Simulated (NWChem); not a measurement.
## Single-point calculation, with input and output: SiCl$_{4}$ (charge +1)

System: SiCl$_{4}$, charge +1, multiplicity 2.
Method: M06-L/cc-pVDZ, UKS (NWChem 7.3.0).

The run did not end well. The geometry is that of the parent species in another charge or spin state. The geometry comes from this level: PBE0-D4/def2-TZVP.

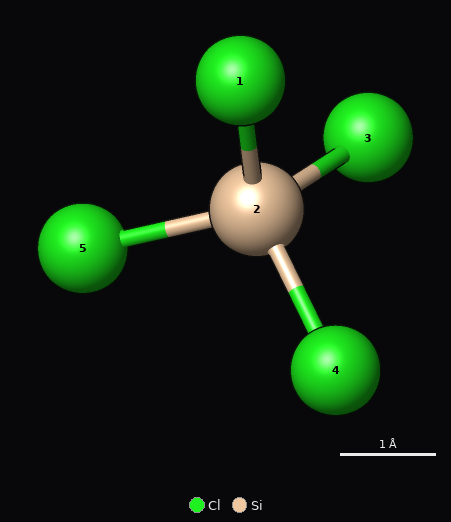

Figure 1. The structure (ball-and-stick view, seen at a tilt; atoms are numbered from 1 in the order of the input). Bond lengths as drawn: Cl–Si 2.02 Å.

The input
```
start mymol
title "Cl4Si"
memory stack 880 mb heap 220 mb global 1100 mb
charge 1

geometry units angstrom noautosym nocenter noautoz
  Cl      -0.962600      -0.087600       1.762300
  Si       0.010000      -0.014700      -0.008300
  Cl       1.655400      -1.185900       0.078100
  Cl      -1.212100      -0.676900      -1.476100
  Cl       0.559300       1.891400      -0.397500
end

basis spherical bse
  Cl library cc-pVDZ
  Si library cc-pVDZ
end

dft
  xc m06-l
  mult 2
  grid fine
  convergence energy 1e-08
  maxiter 100
  mulliken
  noprint "final vectors analysis"
end

task dft energy
```

Run as:
```bash
nwchem mymol.nw > mymol.out
```

Output
```
Northwest Computational Chemistry Package (NWChem) 7.3.0
             --------------------------------------------------------

           Job information
           ---------------

    nwchem branch   = 7.3.0
    use scalapack   = T
    input           = mymol.nw
    prefix          = mymol.
    data base       = ./mymol.db
    status          = startup
    nproc           =        1

           Memory information
           ------------------

    heap     =     28835836 doubles =      220.0 Mbytes
    stack    =    115343361 doubles =      880.0 Mbytes
    global   =    144179200 doubles =     1100.0 Mbytes (distinct from heap & stack)
    total    =    288358397 doubles =     2200.0 Mbytes
    verify   = yes
    hardfail = no

           Directory information
           ---------------------

  0 permanent = .
  0 scratch   = .

                                NWChem Input Module
                                -------------------

                                       Cl4Si
                                       -----

 Scaling coordinates for geometry "geometry" by  1.889725989
 (inverse scale =  0.529177249)

                             Geometry "geometry" -> ""
                             -------------------------

 Output coordinates in angstroms (scale by  1.889725989 to convert to a.u.)

  No.       Tag          Charge          X              Y              Z
 ---- ---------------- ---------- -------------- -------------- --------------
    1 Cl                  17.0000    -0.96260000    -0.08760000     1.76230000
    2 Si                  14.0000     0.01000000    -0.01470000    -0.00830000
    3 Cl                  17.0000     1.65540000    -1.18590000     0.07810000
    4 Cl                  17.0000    -1.21210000    -0.67690000    -1.47610000
    5 Cl                  17.0000     0.55930000     1.89140000    -0.39750000

      Atomic Mass
      -----------

      Cl                34.968850
      Si                27.976930

 Effective nuclear repulsion energy (a.u.)     527.1780155443

            Nuclear Dipole moment (a.u.)
            ----------------------------
        X                 Y               Z
 ---------------- ---------------- ----------------
     1.5495753106    -2.2843007750    -1.2861475078

            XYZ format geometry
            -------------------
     5
 geometry
 Cl                   -0.96260000    -0.08760000     1.76230000
 Si                    0.01000000    -0.01470000    -0.00830000
 Cl                    1.65540000    -1.18590000     0.07810000
 Cl                   -1.21210000    -0.67690000    -1.47610000
 Cl                    0.55930000     1.89140000    -0.39750000

 ==============================================================================
                                internuclear distances
 ------------------------------------------------------------------------------
       center one      |      center two      | atomic units |  angstroms
 ------------------------------------------------------------------------------
    2 Si               |   1 Cl               |     3.82000  |     2.02146
    3 Cl               |   2 Si               |     3.82011  |     2.02151
    4 Cl               |   2 Si               |     3.82009  |     2.02150
    5 Cl               |   2 Si               |     3.82006  |     2.02149
 ------------------------------------------------------------------------------
                         number of included internuclear distances:          4
 ==============================================================================

 ==============================================================================
                                 internuclear angles
 ------------------------------------------------------------------------------
        center 1       |       center 2       |       center 3       |  degrees
 ------------------------------------------------------------------------------
    1 Cl               |   2 Si               |   3 Cl               |   109.47
    1 Cl               |   2 Si               |   4 Cl               |   109.47
    1 Cl               |   2 Si               |   5 Cl               |   109.47
    3 Cl               |   2 Si               |   4 Cl               |   109.47
    3 Cl               |   2 Si               |   5 Cl               |   109.47
    4 Cl               |   2 Si               |   5 Cl               |   109.47
 ------------------------------------------------------------------------------
                            number of included internuclear angles:          6
 ==============================================================================

                      Basis "ao basis" -> "" (spherical)
                      -----
  [basis functions not shown]

 Summary of "ao basis" -> "" (spherical)
 ------------------------------------------------------------------------------
       Tag                 Description            Shells   Functions and Types
 ---------------- ------------------------------  ------  ---------------------
 Cl                         cc-pVDZ                  8       18   4s3p1d
 Si                         cc-pVDZ                  8       18   4s3p1d

                                 NWChem DFT Module
                                 -----------------

                                       Cl4Si

 Summary of "ao basis" -> "ao basis" (spherical)
 ------------------------------------------------------------------------------
       Tag                 Description            Shells   Functions and Types
 ---------------- ------------------------------  ------  ---------------------
 Cl                         cc-pVDZ                  8       18   4s3p1d
 Si                         cc-pVDZ                  8       18   4s3p1d

  Caching 1-el integrals
  itol2e modified to match energy
  convergence criterion.
  tol_rho modified to match energy
  convergence criterion.

            General Information
            -------------------
          SCF calculation type: DFT
          Wavefunction type:  spin polarized.
          No. of atoms     :     5
          No. of electrons :    81
           Alpha electrons :    41
            Beta electrons :    40
          Charge           :     1
          Spin multiplicity:     2
          Use of symmetry is: off; symmetry adaption is: off
          Maximum number of iterations: 100
          AO basis - number of functions:    90
                     number of shells:    40
          Convergence on energy requested:  1.00D-08
          Convergence on density requested:  1.00D-05
          Convergence on gradient requested:  5.00D-04

              XC Information
              --------------
                        M06-L Method XC Functional
                         M06-L Exchange Functional  1.000
                       M06-L Correlation Potential  1.000

             Grid Information
             ----------------
          Grid used for XC integration:  fine
          Radial quadrature: Mura-Knowles
          Angular quadrature: Lebedev.
          Tag              B.-S. Rad. Rad. Pts. Rad. Cut. Ang. Pts.
          ---              ---------- --------- --------- ---------
          Cl                  1.00      123          10.0       770
          Si                  1.10      123           8.0       770
          Grid pruning is: on
          Number of quadrature shells:   615
          Spatial weights used:  Erf1

          Convergence Information
          -----------------------
          Convergence aids based upon iterative change in
          total energy or number of iterations.
          Levelshifting, if invoked, occurs when the
          HOMO/LUMO gap drops below (HL_TOL):  1.00D-02
          DIIS, if invoked, will attempt to extrapolate
          using up to (NFOCK): 10 stored Fock matrices.

                    Damping( 0%)  Levelshifting(0.5)       DIIS
                  --------------- ------------------- ---------------
          dE  on:    start            ASAP                start
          dE off:    2 iters        100 iters           100 iters

      Screening Tolerance Information
      -------------------------------
          Density screening/tol_rho:  1.00D-11
          AO Gaussian exp screening on grid/accAOfunc:  18
          CD Gaussian exp screening on grid/accCDfunc:  20
          XC Gaussian exp screening on grid/accXCfunc:  20
          Schwarz screening/accCoul:  1.00D-09

      Superposition of Atomic Density Guess
      -------------------------------------

 Sum of atomic energies:       -2126.73545383

 Renormalizing density from      82.00 to     81

      Non-variational initial energy
      ------------------------------

 Total energy =   -2111.762576
 1-e energy   =   -3944.511806
 2-e energy   =    1305.571215
 HOMO         =      -0.687232
 LUMO         =      -0.240773

   Time after variat. SCF:      3.2

     ---------------------------------------------
      Total Density - Mulliken Population Analysis
     ---------------------------------------------

    Atom       Charge   Shell Charges
 -----------   ------   -------------------------------------------------------
    1 Cl  17    16.93   2.00  2.01  1.03  0.89  5.99  3.14  1.85  0.02
    2 Si  14    12.88   2.00  2.00  0.76  0.14  6.00  1.08  0.38  0.52
    3 Cl  17    16.94   2.00  2.01  1.03  0.89  5.99  3.15  1.85  0.02
    4 Cl  17    16.97   2.00  2.01  1.03  0.89  5.99  3.17  1.86  0.02
    5 Cl  17    17.28   2.00  2.01  1.03  0.89  5.99  3.36  1.97  0.02

     --------------------------------------------
      Spin Density - Mulliken Population Analysis
     --------------------------------------------

    Atom       Charge   Shell Charges
 -----------   ------   -------------------------------------------------------
    1 Cl  17     0.35  -0.00  0.00  0.00 -0.00  0.00  0.22  0.13  0.00
    2 Si  14     0.00  -0.00  0.00 -0.00  0.00  0.00  0.00  0.00  0.00
    3 Cl  17     0.34   0.00 -0.00 -0.00  0.00  0.00  0.21  0.12  0.00
    4 Cl  17     0.31  -0.00 -0.00 -0.00  0.00  0.00  0.20  0.11  0.00
    5 Cl  17     0.00   0.00  0.00 -0.00 -0.00  0.00  0.00  0.00  0.00
   Time prior to 1st pass:      3.2

 Grid_pts file          = ./mymol.gridpts.0
 Record size in doubles =  12289        No. of grid_pts per rec  =   3070
 Max. records in memory =    171        Max. recs in file   = *********

           Memory utilization after 1st SCF pass:
           Heap Space remaining (MW):        0.00                  20
          Stack Space remaining (MW):      115.34           115342436

   convergence    iter        energy       DeltaE   RMS-Dens  Diis-err    time
 ---------------- ----- ----------------- --------- --------- ---------  ------
 d= 0,ls=0.0,diis     1  -2129.9973916435 -2.66D+03  6.95D-03  2.14D-01    10.9
                                                     1.23D-02  2.25D-01
 d= 0,ls=0.5,diis     2  -2129.7167421791  2.81D-01  2.97D-03  5.69D-01    18.5
                                                     2.74D-03  4.47D-01
 d= 0,ls=0.5,diis     3  -2129.9672798293 -2.51D-01  1.89D-03  1.26D-01    26.1
                                                     1.73D-03  9.88D-02
 d= 0,ls=0.5,diis     4  -2130.0403654573 -7.31D-02  9.07D-04  2.31D-02    33.7
                                                     1.03D-03  2.38D-02
 d= 0,ls=0.5,diis     5  -2130.0598840878 -1.95D-02  3.82D-04  3.21D-03    41.3
                                                     7.01D-04  6.39D-03
  Resetting Diis
 d= 0,ls=0.5,diis     6  -2130.0640347337 -4.15D-03  4.39D-04  5.90D-04    49.5
                                                     6.44D-04  2.92D-03
 d= 0,ls=0.5,diis     7  -2130.0674645150 -3.43D-03  1.66D-04  2.32D-04    57.5
                                                     6.19D-04  2.24D-03
 d= 0,ls=0.5,diis     8  -2130.0706595072 -3.19D-03  1.45D-04  6.09D-04    65.6
                                                     4.56D-04  1.19D-03
 d= 0,ls=0.5,diis     9  -2130.0726766326 -2.02D-03  2.80D-04  6.34D-04    73.6
                                                     3.64D-04  8.79D-04
 d= 0,ls=0.5,diis    10  -2130.0742337774 -1.56D-03  2.27D-04  9.48D-05    81.6
                                                     3.05D-04  6.38D-04
 d= 0,ls=0.5,diis    11  -2130.0752239346 -9.90D-04  2.51D-04  3.13D-05    89.5
                                                     2.60D-04  6.50D-04
 d= 0,ls=0.5,diis    12  -2130.0756289817 -4.05D-04  1.60D-04  4.40D-04    97.4
                                                     2.10D-04  1.12D-03
 d= 0,ls=0.5,diis    13  -2130.0759451442 -3.16D-04  1.08D-04  7.82D-04   105.4
                                                     1.79D-04  1.38D-03
 d= 0,ls=0.5,diis    14  -2130.0762758194 -3.31D-04  8.81D-05  9.54D-04   113.4
                                                     1.57D-04  1.46D-03
 d= 0,ls=0.5,diis    15  -2130.0765311098 -2.55D-04  6.05D-05  1.11D-03   121.3
                                                     1.39D-04  1.54D-03
 d= 0,ls=0.5,diis    16  -2130.0768240326 -2.93D-04  4.16D-05  1.10D-03   129.2
                                                     1.27D-04  1.48D-03
 d= 0,ls=0.5,diis    17  -2130.0771093553 -2.85D-04  5.58D-05  1.05D-03   137.1
                                                     1.19D-04  1.39D-03
 d= 0,ls=0.5,diis    18  -2130.0774516114 -3.42D-04  4.01D-05  8.58D-04   145.0
                                                     1.18D-04  1.17D-03
 d= 0,ls=0.5,diis    19  -2130.0778274949 -3.76D-04  3.51D-05  6.08D-04   153.0
                                                     1.02D-04  8.74D-04
 d= 0,ls=0.5,diis    20  -2130.0780162666 -1.89D-04  1.79D-05  5.90D-04   160.9
                                                     9.91D-05  8.04D-04
```

What the run reported

| quantity | value |
| --- | --- |
| outcome | stopped at the time limit |
| basis functions | 90 |
| hardware | 1 thread of Intel Xeon (Sapphire Rapids), 16 GiB of memory available, shared host |
| wall time | 2.8 min |
| peak memory | 0.12 GiB |

Diagnosis

The run was cut off by its time limit, so the output is incomplete.
